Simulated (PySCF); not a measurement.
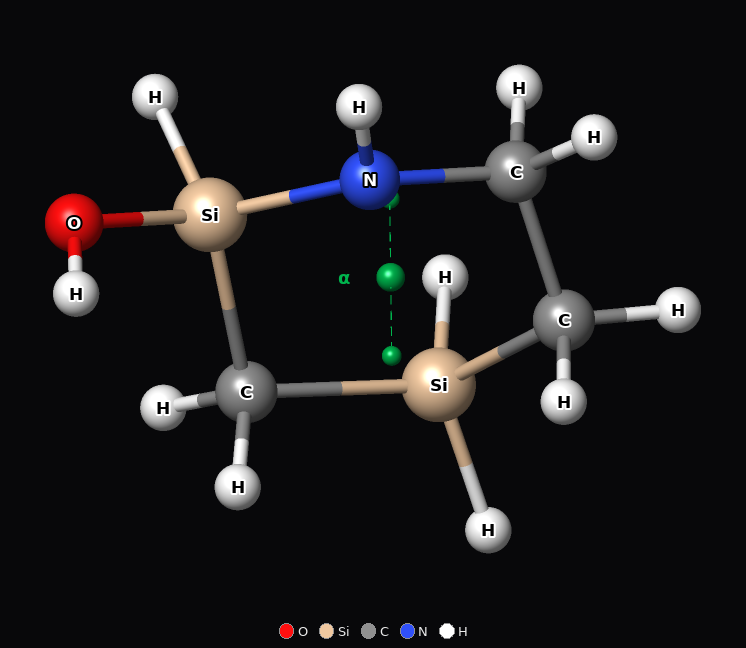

The small points mark where nucleus-independent chemical shifts (NICS) were computed: at the centre of each lettered ring and 1 Å above and below it. The geometry was computed by an optimisation with GFN2-xTB. No frequency run is at hand to confirm it as a minimum. Method: GIAO PBE0/pcSseg-1 NMR shielding, non-relativistic, gas phase (PySCF 2.14.0).

Give NICS(0), NICS(1) and the out-of-plane component NICS(1)zz for each ring (means of the two sides).

```
ring  members  NICS(0)  NICS(1)  NICS(1)zz
   α   C3NSi2     −2.4     −1.7        3.6
```

Values in ppm.

**What do the values say about the ring currents?**

Ring α: weak, as in a non-aromatic ring. NICS is one index among several.

The geometry is semi-empirical. Around Si such bond lengths and angles can be off by a tenth of an ångström or more and by several degrees, and values that hang on the shape move with them.

The PBE0/pcSseg-1 NMR shielding run behind this (18 atoms in its input) took 34 s on one thread of Arm Neoverse V1, with a peak memory of 0.86 GiB. The host was shared with other jobs, which can slow a run.
